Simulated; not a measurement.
## Simulated STM of Ag(322)

Aim: Tersoff-Hamann images and vacuum spectra of Ag(322).

Program: an electronic-structure code. Level of theory: plane-wave DFT, PBE-D3(BJ), built-in PAW, in the first sound run; inputs show where later runs differ. Results are calculated unless marked as measured.

### 1. Set-up

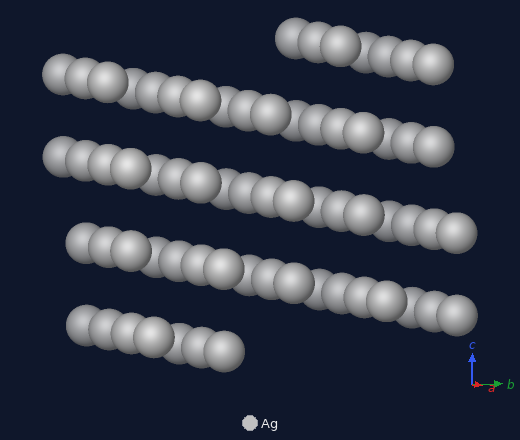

The cell as given, from the side, with the c axis up (silver light grey). 3×1×1 cells are drawn. Some periodic images of atoms are drawn too.

The cell holds 19 atoms: 19 Ag. Its edges and angles: a = 2.892 Å, b = 11.924 Å, c = 25.928 Å, α = 90.0°, β = 90.0°, γ = 90.0°. Vacuum lies along c.

### 2. Relaxing the slab

The structure is relaxed first, because levels and dipoles at a surface follow the positions of the outer atoms.

File input.yaml:

```yaml
crystal:
  lattice:
    - [2.89206674, 0.0, 0.0]
    - [0.0, 11.92429662, 0.0]
    - [0.0, 0.0, 25.9277363576]
  atoms:
    - { symbol: Ag, position: [0.5, 0.38235294, 0.3278342499] }
    - { symbol: Ag, position: [0.0, 0.17647059, 0.3469637777] }
    - { symbol: Ag, position: [0.5, 0.97058824, 0.3660933055] }
    - { symbol: Ag, position: [0.0, 0.76470588, 0.3852228333] }
    - { symbol: Ag, position: [0.5, 0.55882353, 0.404352361] }
    - { symbol: Ag, position: [0.0, 0.35294118, 0.4234818888] }
    - { symbol: Ag, position: [0.5, 0.14705882, 0.4426114166] }
    - { symbol: Ag, position: [0.0, 0.94117647, 0.4617409444] }
    - { symbol: Ag, position: [0.5, 0.73529412, 0.4808704722] }
    - { symbol: Ag, position: [0.0, 0.52941176, 0.5] }
    - { symbol: Ag, position: [0.5, 0.32352941, 0.5191295278] }
    - { symbol: Ag, position: [0.0, 0.11764706, 0.5382590556] }
    - { symbol: Ag, position: [0.5, 0.91176471, 0.5573885834] }
    - { symbol: Ag, position: [0.0, 0.70588235, 0.5765181112] }
    - { symbol: Ag, position: [0.5, 0.5, 0.595647639] }
    - { symbol: Ag, position: [0.0, 0.29411765, 0.6147771667] }
    - { symbol: Ag, position: [0.5, 0.08823529, 0.6339066945] }
    - { symbol: Ag, position: [0.0, 0.88235294, 0.6530362223] }
    - { symbol: Ag, position: [0.5, 0.67647059, 0.6721657501] }
kpoints:
  mp_grid: { grid: [10, 3, 1] }
hamiltonian:
  xc: pbe
  dispersion: d3bj
scf:
  occupations: { method: fermi_dirac, width: 0.1 }
  convergence: { dr2_threshold: 1.0e-08 }
efield:
  axis: 3
  dipole_correction: true
  ramp_position: 0.97
  ramp_width: 0.06
relax:
  f_tol: 0.015
  max_steps: 90
  constraints: [{ sites: [0, 1, 2, 3, 4, 5] }]
output:
  write_potential: true
  write_density: true
  volumetric_format: npy
```

Command:

```sh
dft run input.yaml --threads 4 --pin off --max-ram 12288MiB --backend cpu --events-out ev --progress --plain --runs-dir out
```

Numbers of over 12 decimals in the logs are rounded to 6 here.

What it wrote:

```text
Engine: dft, x86_64-unknown-linux-gnu
Pseudopotentials: kind: paw
Pseudopotential: Ag, paw, valence charge 19, recommended cutoff 420 eV (normal), Ag.paw
Functional definition: PBE
  parameter kappa = 0.804
  parameter beta = 0.066725
  exchange = pbe_x(kappa = kappa, mu = beta*pi^2/3)
  correlation = pbe_c(beta = beta)
Crystal: 19 atoms, lattice volume = 894.140 Å³
Basis set: ecut = 420 eV, 17441 PW (Γ), exchange–correlation on 40×160×360 points (8 copies of the dense FFT grid, shifted against one another)
Bands: 217, of which v1, the nominal top of the filled ones, is band 181 counted from 1 (180 counted from 0)
Symmetry: 2 space group operations
k-points: 12 of 30 (time reversal used)
Non-local potential: Ag, projectors of the file, l = 0: 3, l = 1: 2, l = 2: 2, l = 3: 1
PAW form: soft (Blöchl's): semilocal exchange-correlation on the pseudo side does not see the compensation charge
PAW one-centre angular grid: Ag, 590 points (default); XC on 64 Gauss nodes
Initial density: superposition of atomic densities (neutral atoms: chi_scale 0, normalization atom), corrected by the library's trained network
Initial wavefunctions: pseudopotential atomic-orbital guess
Functional: x = pbe(κ = 0.804, μ = 0.219515), c = pbe(β = 0.066725)
SCF iter   1: F=—  HF=-144225.237733 eV  |F-HF|=—  |Δ(HF+E_count)|=         —  Δρ=1.10e-3  dr2=3.04e-2  ethr=1.77e-3  p=-0.000 e·Å  D=-1.08e-10 V/Å  ΔV_dip=0.00 eV  dr2_dipole=1.32e-7  V_vac-E_F(+/−)=4.24/4.24 eV  ⟨swp⟩=6.8  Hψ=10339  notcnv=0  defer=177
efield: sawtooth ramp at fractional position 0.9700 (set: `efield.ramp_position`, or a place that a band, a saddle search or an elastic batch's reference lends), width 0.0600; the density the first Hamiltonian is built on has a dipole p = -0.000 e·Å; the dipole correction subtracts the counter field D = -1.08e-10 V/Å, which shifts the + side's vacuum level by +0.00 eV against the − side's; the planar-averaged density in the ramp window peaks in size at 1.2e-6 e/Å³
preconditioner: auto → LDOS  [metal: Δε(μ)=0.046 eV  Ē_g=9.054 eV  σ=0.100 eV  W_gap=0.11  n_scr=172 (ndim 8)  ℏωp=18.0 eV  f_vac=0.592  D(μ)=5.37/eV (n_scr^D=22)  β→1.0]
SCF iter   2: F=—  HF=-144225.262518 eV  |F-HF|=—  |Δ(HF+E_count)|=   2.48e-2  Δρ=1.12e-3  dr2=1.18e-2  ethr=8.43e-6  p=-0.000 e·Å  D=-7.90e-6 V/Å  ΔV_dip=0.00 eV  dr2_dipole=4.74e-8  V_vac-E_F(+/−)=4.30/4.30 eV  ⟨swp⟩=2.8  Hψ=5431  notcnv=0  defer=219
SCF iter   3: F=—  HF=-144225.259946 eV  |F-HF|=—  |Δ(HF+E_count)|=   2.57e-3  Δρ=4.85e-4  dr2=1.78e-3  ethr=3.26e-6  p=-0.000 e·Å  D=-4.77e-7 V/Å  ΔV_dip=0.00 eV  dr2_dipole=4.08e-8  V_vac-E_F(+/−)=4.30/4.30 eV  ⟨swp⟩=2.1  Hψ=4527  notcnv=0  defer=219
SCF iter   4: F=—  HF=-144225.259608 eV  |F-HF|=—  |Δ(HF+E_count)|=   3.38e-4  Δρ=6.24e-5  dr2=4.57e-5  ethr=4.94e-7  p=-0.000 e·Å  D=-5.44e-7 V/Å  ΔV_dip=0.00 eV  dr2_dipole=3.39e-9  V_vac-E_F(+/−)=4.31/4.31 eV  ⟨swp⟩=3.6  Hψ=5267  notcnv=0  defer=219
SCF iter   5: F=—  HF=-144225.259635 eV  |F-HF|=—  |Δ(HF+E_count)|=   2.70e-5  Δρ=2.55e-5  dr2=5.36e-6  ethr=1.27e-8  p=0.000 e·Å  D=3.04e-8 V/Å  ΔV_dip=-0.00 eV  dr2_dipole=5.79e-11  V_vac-E_F(+/−)=4.31/4.31 eV  ⟨swp⟩=2.5  Hψ=3949  notcnv=0  defer=219
SCF iter   6: F=—  HF=-144225.259236 eV  |F-HF|=—  |Δ(HF+E_count)|=   3.98e-4  Δρ=6.63e-6  dr2=4.77e-7  ethr=1.49e-9  p=0.000 e·Å  D=2.51e-7 V/Å  ΔV_dip=-0.00 eV  dr2_dipole=1.68e-11  V_vac-E_F(+/−)=4.31/4.31 eV  ⟨swp⟩=2.0  Hψ=4295  notcnv=0  defer=219
SCF iter   7: F=—  HF=-144225.259237 eV  |F-HF|=—  |Δ(HF+E_count)|=   2.08e-7  Δρ=2.66e-6  dr2=6.14e-8  ethr=1.32e-10  p=0.000 e·Å  D=5.65e-8 V/Å  ΔV_dip=-0.00 eV  dr2_dipole=4.60e-12  V_vac-E_F(+/−)=4.31/4.31 eV  ⟨swp⟩=2.2  Hψ=3955  notcnv=0  defer=219
SCF iter   8: F=-144225.259237 eV  HF=-144225.259237 eV  |F-HF|=5.01e-9  |Δ(HF+E_count)|=   1.29e-7  Δρ=1.00e-6  dr2=9.99e-9  ethr=2.77e-12  p=0.000 e·Å  D=2.61e-8 V/Å  ΔV_dip=-0.00 eV  dr2_dipole=4.93e-15  V_vac-E_F(+/−)=4.31/4.31 eV  ⟨swp⟩=8.8  Hψ=15739  notcnv=0
SCF 1 converged in 8 iterations: F = -144225.259237 eV  dr2 = 9.99e-9
  greatest PAW one-centre occupation: 1.000 electrons in one spin orbital (limit 2), on the Ag atom at site 8 (counted from 0), in its partial waves of l = 0
relax step   1: F+E_penalty+E_count = -144225.25923677 eV  Δ(F+E_penalty+E_count) = +0.000e0 eV  max|allowed force component| = 2.518e-1 eV/Å  Δτ_max = 0.0000 Å  (8 SCF iters, accepted)
Initial density: handed on by an earlier stage of this run
Initial wavefunctions: those handed on with the density
iter 1 solved again at ethr=2.22e-5 eV; its pass at ethr=3.10e-3 eV (dr2=8.00e-2 eV) is discarded
SCF iter   1: F=—  HF=-144225.303498 eV  |F-HF|=—  |Δ(HF+E_count)|=         —  Δρ=2.61e-3  dr2=6.22e-2  ethr=2.22e-5  p=0.000 e·Å  D=1.04e-8 V/Å  ΔV_dip=-0.00 eV  dr2_dipole=2.18e-6  V_vac-E_F(+/−)=4.31/4.31 eV  ⟨swp⟩=2.0  Hψ=9770  notcnv=0  defer=247
efield: sawtooth ramp at fractional position 0.9700 (set: `efield.ramp_position`, or a place that a band, a saddle search or an elastic batch's reference lends), width 0.0600; the density the first Hamiltonian is built on has a dipole p = 0.000 e·Å; the dipole correction subtracts the counter field D = 1.04e-8 V/Å, which shifts the + side's vacuum level by -0.00 eV against the − side's; the planar-averaged density in the ramp window peaks in size at 1.9e-7 e/Å³
preconditioner: auto → LDOS  [metal: Δε(μ)=0.060 eV  Ē_g=9.073 eV  σ=0.100 eV  W_gap=0.15  n_scr=172 (ndim 8)  ℏωp=18.0 eV  f_vac=0.595  D(μ)=5.27/eV (n_scr^D=22)  β→1.0]
SCF iter   2: F=—  HF=-144225.301876 eV  |F-HF|=—  |Δ(HF+E_count)|=   1.62e-3  Δρ=2.52e-3  dr2=6.50e-2  ethr=1.72e-5  p=-0.013 e·Å  D=-2.72e-3 V/Å  ΔV_dip=0.07 eV  dr2_dipole=3.07e-3  V_vac-E_F(+/−)=4.38/4.31 eV  ⟨swp⟩=2.0  Hψ=4543  notcnv=0  defer=247
SCF iter   3: F=—  HF=-144225.283658 eV  |F-HF|=—  |Δ(HF+E_count)|=   1.82e-2  Δρ=5.07e-4  dr2=2.34e-3  ethr=1.72e-5  p=-0.003 e·Å  D=-5.65e-4 V/Å  ΔV_dip=0.01 eV  dr2_dipole=1.14e-4  V_vac-E_F(+/−)=4.32/4.30 eV  ⟨swp⟩=2.0  Hψ=4359  notcnv=0  defer=247
SCF iter   4: F=—  HF=-144225.283330 eV  |F-HF|=—  |Δ(HF+E_count)|=   3.28e-4  Δρ=2.40e-4  dr2=4.25e-4  ethr=6.49e-7  p=-0.004 e·Å  D=-7.44e-4 V/Å  ΔV_dip=0.02 eV  dr2_dipole=4.52e-7  V_vac-E_F(+/−)=4.32/4.30 eV  ⟨swp⟩=2.0  Hψ=4379  notcnv=0  defer=247
SCF iter   5: F=—  HF=-144225.283287 eV  |F-HF|=—  |Δ(HF+E_count)|=   4.24e-5  Δρ=7.60e-5  dr2=5.13e-5  ethr=1.18e-7  p=-0.003 e·Å  D=-6.92e-4 V/Å  ΔV_dip=0.02 eV  dr2_dipole=4.41e-7  V_vac-E_F(+/−)=4.32/4.30 eV  ⟨swp⟩=2.0  Hψ=4289  notcnv=0  defer=247
[...]
efield: sawtooth ramp at fractional position 0.9700 (set: `efield.ramp_position`, or a place that a band, a saddle search or an elastic batch's reference lends), width 0.0600; the density the first Hamiltonian is built on has a dipole p = -0.003 e·Å; the dipole correction subtracts the counter field D = -6.43e-4 V/Å, which shifts the + side's vacuum level by +0.02 eV against the − side's; the planar-averaged density in the ramp window peaks in size at 2.0e-7 e/Å³
preconditioner: auto → LDOS  [metal: Δε(μ)=0.038 eV  Ē_g=9.072 eV  σ=0.100 eV  W_gap=0.09  n_scr=172 (ndim 8)  ℏωp=18.0 eV  f_vac=0.594  D(μ)=5.36/eV (n_scr^D=22)  β→1.0]
SCF iter   2: F=—  HF=-144225.291428 eV  |F-HF|=—  |Δ(HF+E_count)|=   2.41e-5  Δρ=6.30e-4  dr2=7.00e-3  ethr=1.20e-6  p=0.001 e·Å  D=1.14e-4 V/Å  ΔV_dip=-0.00 eV  dr2_dipole=1.56e-3  V_vac-E_F(+/−)=4.30/4.31 eV  ⟨swp⟩=2.2  Hψ=5185  notcnv=0  defer=263
SCF iter   3: F=—  HF=-144225.290185 eV  |F-HF|=—  |Δ(HF+E_count)|=   1.24e-3  Δρ=1.47e-4  dr2=3.69e-4  ethr=1.20e-6  p=-0.003 e·Å  D=-6.08e-4 V/Å  ΔV_dip=0.02 eV  dr2_dipole=9.17e-5  V_vac-E_F(+/−)=4.32/4.31 eV  ⟨swp⟩=2.0  Hψ=4343  notcnv=0  defer=263
SCF iter   4: F=—  HF=-144225.290200 eV  |F-HF|=—  |Δ(HF+E_count)|=   1.45e-5  Δρ=1.67e-4  dr2=2.21e-4  ethr=1.02e-7  p=-0.003 e·Å  D=-5.94e-4 V/Å  ΔV_dip=0.02 eV  dr2_dipole=1.05e-6  V_vac-E_F(+/−)=4.32/4.30 eV  ⟨swp⟩=2.2  Hψ=4405  notcnv=0  defer=263
SCF iter   5: F=—  HF=-144225.290120 eV  |F-HF|=—  |Δ(HF+E_count)|=   7.97e-5  Δρ=5.49e-5  dr2=2.86e-5  ethr=6.13e-8  p=-0.003 e·Å  D=-6.56e-4 V/Å  ΔV_dip=0.02 eV  dr2_dipole=6.43e-8  V_vac-E_F(+/−)=4.32/4.30 eV  ⟨swp⟩=2.0  Hψ=4271  notcnv=0  defer=263
SCF iter   6: F=—  HF=-144225.289679 eV  |F-HF|=—  |Δ(HF+E_count)|=   4.41e-4  Δρ=1.79e-5  dr2=2.57e-6  ethr=7.92e-9  p=-0.003 e·Å  D=-6.84e-4 V/Å  ΔV_dip=0.02 eV  dr2_dipole=2.92e-9  V_vac-E_F(+/−)=4.32/4.30 eV  ⟨swp⟩=2.0  Hψ=4398  notcnv=0  defer=263
SCF iter   7: F=—  HF=-144225.289679 eV  |F-HF|=—  |Δ(HF+E_count)|=   6.67e-7  Δρ=3.90e-6  dr2=1.48e-7  ethr=7.11e-10  p=-0.003 e·Å  D=-6.90e-4 V/Å  ΔV_dip=0.02 eV  dr2_dipole=1.15e-10  V_vac-E_F(+/−)=4.32/4.30 eV  ⟨swp⟩=2.0  Hψ=4376  notcnv=0  defer=263
SCF iter   8: F=-144225.289679 eV  HF=-144225.289679 eV  |F-HF|=4.02e-9  |Δ(HF+E_count)|=   1.71e-8  Δρ=5.37e-7  dr2=3.43e-9  ethr=2.77e-12  p=-0.003 e·Å  D=-6.91e-4 V/Å  ΔV_dip=0.02 eV  dr2_dipole=8.45e-11  V_vac-E_F(+/−)=4.32/4.30 eV  ⟨swp⟩=7.1  Hψ=17952  notcnv=0
SCF 3 converged in 8 iterations: F = -144225.289679 eV  dr2 = 3.43e-9
relax step   3: F+E_penalty+E_count = -144225.28967865 eV  Δ(F+E_penalty+E_count) = -6.816e-3 eV  max|allowed force component| = 7.375e-3 eV/Å  Δτ_max = 0.0390 Å  (8 SCF iters, accepted)
NSCF: frozen V_eff on 12 k-points
the band table was solved once a step of the walk had ended and its energy, with any forces and stress, was formed, with the checks that follow a solve (12008 applications of the Hamiltonian). They found nothing against the state; the energy, forces and stress were not computed again (output.eigenvalues in the input reference)
WARN: The output density's exchange-correlation potential varies sharply where the density is thin. Do not read a vacuum level from v_tot or v_xc, or from such a field of the output density. On a cell that repeats whose density bears no net charge and no dipole along the vacuum's axis use v_es (v_loc + v_h of the components); under efield.dipole_correction with no amplitude use v_es + v_field, which holds any externa [...]
SCF converged after 8 iterations
Free energy (F): -144225.289679 eV
Harris-Foulkes:  -144225.289679 eV  (|F-HF|=4.02e-9)
Internal energy: -144225.109209 eV  (E = F + TS)
E sigma→0 (E₀):  -144225.199444 eV
Entropy (-TS):   -0.180470 eV (-9.498 meV/atom)
Fermi energy:    3.578472 eV
Dipole field:    D = -0.000697 V/Å  (p = -0.003442 e·Å, saw-weighted, corrected)
Work function:   Φ+ = 4.3217 eV   Φ− = 4.3036 eV
Levels:          The Fermi level and band energies are counted from a zero that moves with the ramp; work functions are not
--- Per-component energies (eV) ---
  E_band       = -9393.188269
  E_kinetic    = 10021.201710
  E_local      = -646816.798067  (includes V_loc(G=0)·N_el)
  E_nonlocal   = 1523.306654
  E_hartree    = 319081.474494
  E_xc         = -3507.893557
  E_vxc        = -4456.266797  (∫ρ·V_xc dr)
  E_paw        = -74143.058204  (= ΣΔE_a)
  E_vpaw       = -7827.593728  (= ΣTr[D̂ρ^β])
  E_aug_tail   = 0.006147  (compensation charges beyond the density's cutoff)
  E_efield     = 0.000001  (sawtooth field / dipole correction)
  E_vefield    = -0.004687  (∫n·V_field dr)
  E_ewald      = 249625.064283
  E_disp       = -8.412670  (pairwise vdW)
  E_smearing   = -0.180470  (= −TS)
  E_closure    = -0.000000  (closes the sum)
  Σ components = -144225.289679   (vs F -144225.289679, Δ=0.00e0)
--- Forces (eV/Å), atoms counted from 1 ---
  atom   1  Ag     0.00000000    -0.03068621     0.25459094
  atom   2  Ag     0.00000000    -0.02281456     0.00632802
  atom   3  Ag     0.00000000     0.00136354    -0.01243150
  atom   4  Ag     0.00000000    -0.01113770    -0.03713160
  atom   5  Ag     0.00000000     0.02705157    -0.17299926
  atom   6  Ag     0.00000000     0.05645296    -0.04563919
  atom   7  Ag     0.00000000     0.00280611    -0.00359710
  atom   8  Ag     0.00000000     0.00377287    -0.00269129
  atom   9  Ag     0.00000000    -0.00042677    -0.00060818
  atom  10  Ag     0.00000000    -0.00244873     0.00483449
  atom  11  Ag     0.00000000    -0.00434520     0.00102544
  atom  12  Ag     0.00000000    -0.00711232     0.00140843
  atom  13  Ag     0.00000000    -0.00737463     0.00376960
  atom  14  Ag     0.00000000    -0.00624627    -0.00117374
  atom  15  Ag     0.00000000     0.00373993    -0.00354934
  atom  16  Ag     0.00000000    -0.00140545    -0.00028223
  atom  17  Ag     0.00000000    -0.00241452     0.00218650
  atom  18  Ag     0.00000000    -0.00178455     0.00325392
  atom  19  Ag     0.00000000     0.00300159     0.00270043
  max |Σ_I F_I| component: 8.35e-6 eV/Å
--- Band table (eV; the first three rows and the last of 12) ---
  k-point 0: bands = [... 177 lower, 0.8115, 1.3883, 1.6275, 2.1834, 2.2619, 2.7896, 3.3190, 3.3605, ... 32 higher]
  k-point 1: bands = [... 177 lower, 0.8254, 0.8920, 1.2378, 2.0218, 2.1757, 2.8056, 3.0246, 3.5508, ... 32 higher]
  k-point 2: bands = [... 177 lower, 1.0769, 1.6227, 1.9020, 2.6420, 2.7000, 3.0681, 3.5894, 3.6589, ... 32 higher]
  k-point 11: bands = [... 177 lower, 4.0148, 4.0259, 4.7960, 4.8357, 4.9998, 5.2191, 5.3319, 5.3784, ... 32 higher]
--- Relaxed structure (3 steps of the walk, 3 accepted, 0 SCFs on fresh bases) ---
  F+E_penalty+E_count = -144225.28967865 eV   max|allowed force component| = 7.375e-3 eV/Å
  atoms:
    - { symbol: Ag, position: [0.5, 0.38235294, 0.3278342499] }
    - { symbol: Ag, position: [0.0, 0.176471, 0.346964] }
    - { symbol: Ag, position: [0.5, 0.97058824, 0.366093] }
    - { symbol: Ag, position: [0.0, 0.76470588, 0.385223] }
    - { symbol: Ag, position: [0.5, 0.55882353, 0.404352] }
    - { symbol: Ag, position: [0.0, 0.352941, 0.423482] }
    - { symbol: Ag, position: [0.5, 0.146278, 0.442858] }
    - { symbol: Ag, position: [0.0, 0.939507, 0.461507] }
    - { symbol: Ag, position: [0.5, 0.732292, 0.480318] }
    - { symbol: Ag, position: [0.0, 0.526030, 0.500195] }
    - { symbol: Ag, position: [0.5, 0.321562, 0.518545] }
    - { symbol: Ag, position: [0.0, 0.114974, 0.536977] }
    - { symbol: Ag, position: [0.5, 0.908194, 0.555397] }
    - { symbol: Ag, position: [0.0, 0.700171, 0.574314] }
    - { symbol: Ag, position: [0.5, 0.493369, 0.597285] }
    - { symbol: Ag, position: [0.0, 0.289139, 0.614191] }
    - { symbol: Ag, position: [0.5, 0.084973, 0.632519] }
    - { symbol: Ag, position: [0.0, 0.881112, 0.650865] }
    - { symbol: Ag, position: [0.5, 0.676251, 0.667418] }
```

The job ended after 4.2 min (4 threads of Intel Xeon Platinum 8375C at 2.90GHz (Ice Lake), shared host; peak memory 4.2 GiB).

The steps of the relaxation:

```
step  energy less that of the first step (eV)  largest force component (eV/Å)
   1                                   0.0000                          0.2518
   2                                  -0.0236                          0.1413
   3                                  -0.0304                          0.0074
```

The run keeps the 2 symmetry operations that it works with, so distortions that break them were not tested.

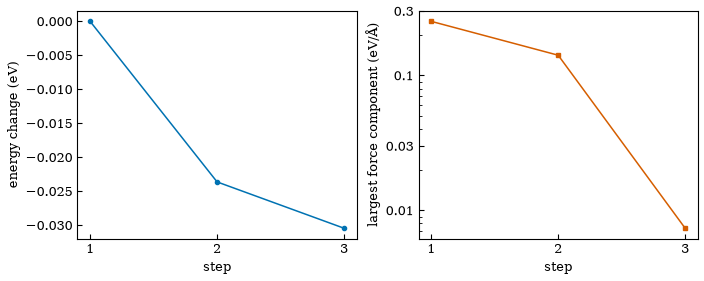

Energy and largest force along the relaxation.

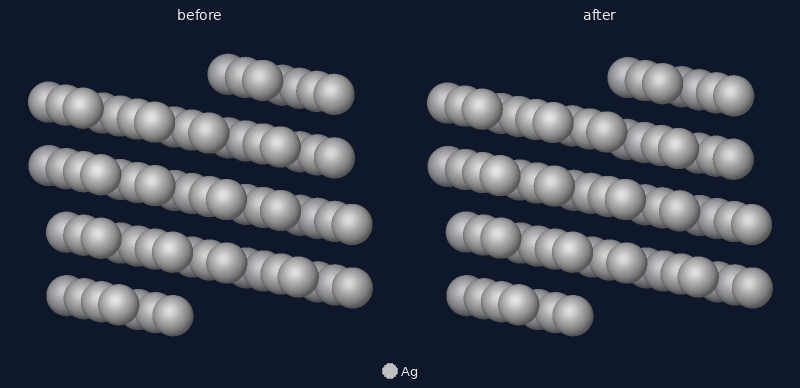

Before and after, at one scale.

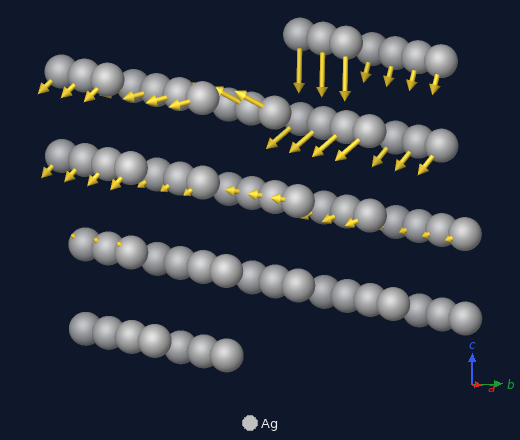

Displacements in the relaxation, exaggerated; the longest in the cell stands for 0.12 Å. 3×1×1 cells are drawn. Some periodic images of atoms are drawn too.

The atoms that moved most (Å):

| atom | dx | dy | dz | length |
| --- | --- | --- | --- | --- |
| Ag19 | 0.000 | -0.003 | -0.123 | 0.123 |
| Ag15 | 0.000 | -0.079 | 0.042 | 0.090 |
| Ag14 | 0.000 | -0.068 | -0.057 | 0.089 |
| Ag13 | 0.000 | -0.043 | -0.052 | 0.067 |
| Ag16 | 0.000 | -0.059 | -0.015 | 0.061 |
| Ag18 | 0.000 | -0.015 | -0.056 | 0.058 |
| Ag17 | 0.000 | -0.039 | -0.036 | 0.053 |
| Ag12 | 0.000 | -0.032 | -0.033 | 0.046 |

This step gave:

| Quantity | Value |
| --- | --- |
| energy at zero smearing | -144225.1994 eV |
| work function, upper face | 4.322 eV |
| dipole along the normal | -0.003442 e·Å |

The relaxation took 3 steps and lowered the energy by 0.030 eV; the largest force on the free atoms ends at 0.0074 eV/Å.

The work function of the upper face is 4.32 eV.

(Continued in part 2 of 3.)

[Logs are printed without paths, hosts, clocks, repeated set-up lines and the standing remarks that a program may print on its own settings, such as how far it seeks lower states.]

[Hosts, paths, dates, database ids (printed as entryN), source tags and the programs' standing remarks are cut or masked in the printed files.]
